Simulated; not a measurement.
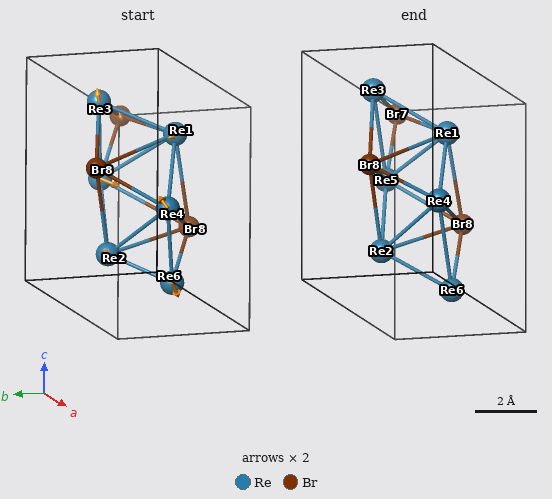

The structure of solid Re3Br (built on the BiF3 (D0_3)_225 type) (coarse preliminary run) before (left) and after (right) a relaxation, at one scale. The orange arrows give the displacements (the part carried along by the change of the cell is left out), magnified 2 times.

Style: ball-and-stick. Shown: the cell of the calculation, reduced to other axes, from a free direction. Lengths and directions refer to the drawn axes.

These are results of DFT PBE, scalar-relativistic, plane waves, PAW, not measurements.

The input:
```yaml
crystal:
  lattice:
    - [-0.0260955128, 3.1757924523, 3.1935890627]
    - [3.1339049528, 3.190606321, -0.0409093816]
    - [-3.0681493507, 6.3563664216, -3.1722750668]
  atoms:
    - { symbol: Re, position: [0.7631630211, 0.7590435614, 0.7645459829] }
    - { symbol: Re, position: [0.2522331572, 0.2829400413, 0.2477525922] }
    - { symbol: Re, position: [0.3483265854, 0.4251386542, 0.8627637646] }
    - { symbol: Re, position: [0.9020708598, 0.8979367756, 0.3544928387] }
    - { symbol: Re, position: [0.0373429143, 0.0969969201, 0.6510293974] }
    - { symbol: Re, position: [0.642434506, 0.5298786668, 0.1420099121] }
    - { symbol: Br, position: [0.0192629161, -0.0098985352, 0.9943645825] }
    - { symbol: Br, position: [0.53516604, 0.5179639158, 0.4830409297] }
basis:
  ecutwfc: 420
kpoints:
  mp_grid: { grid: [6, 6, 6] }
hamiltonian:
  xc: pbe
scf:
  occupations: { method: gaussian, width: 0.1 }
output:
  forces: true
  stress: true
  eigenvalues: true
relax:
  adjacent_minimum: "off"
  f_tol: 0.015
  max_steps: 120
  cell: { stress_tol: 0.15 }
```

Command:
```bash
dft run input.yaml --threads 1 --pin off --max-ram 2560MiB --backend cpu --events-out ev --progress --plain --runs-dir out
```

Question: What changed between the two?

Answer: The run was cut off at its time limit before the relaxation converged, so the last structure is only a point on the way. Re5 moves most relative to the cell: 0.37 Å roughly along [0 −3 −1]. Largest moves by element: Re 0.37 Å, Br 0.09 Å. The volume changes by −0.1 %, with a 4.472 → 4.480 Å (+0.2 %), b 4.504 → 4.473 Å (−0.7 %), c 7.635 → 7.787 Å (+2.0 %), α 90.4° → 89.8°, β 105.6° → 106.8°, γ 119.5° → 120.4°. Among the contacts that change: Re4–Re6 2.650 → 3.175 Å, Re3–Re6 3.674 → 3.158 Å, Re2–Re6 3.187 → 2.710 Å, Re1–Re5 2.227 → 2.662 Å. The space group stays P1 (No. 1). The energy falls by 266 meV per atom in 7 geometry steps. Largest force component: 3.8 eV/Å at the start, 0.025 eV/Å at the end. The pressure goes from 16.20 to 0.04 GPa. The run took 15 min on 1 thread of Arm Neoverse V2, with other jobs on the host, peak memory 0.81 GiB.
